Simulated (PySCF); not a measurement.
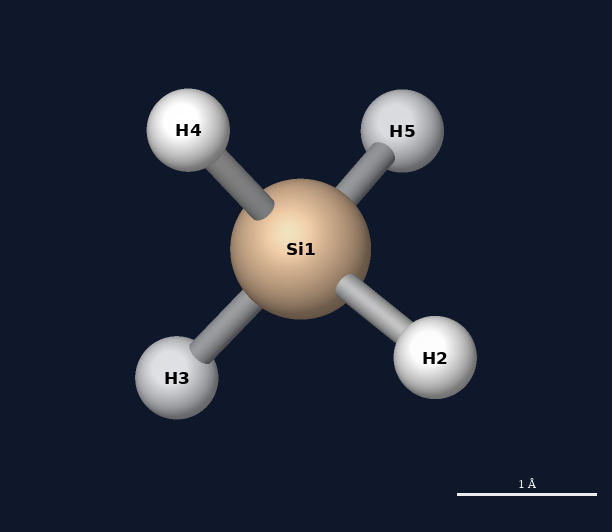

The atoms are numbered. The geometry was computed by an optimisation with PBE0-D4/def2-TZVP. No frequency run is at hand to confirm it as a minimum.

Which atoms are bonded, and how long are the bonds?

```
  bond  length (Å)
Si1–H2       1.485
Si1–H3       1.485
Si1–H4       1.485
Si1–H5       1.485
```

Run time: the PBE0-D4/def2-TZVP relaxation behind this (5 atoms in its input) took 3.6 s of wall time on 4 threads of Arm Neoverse V2. The host was shared with other jobs.
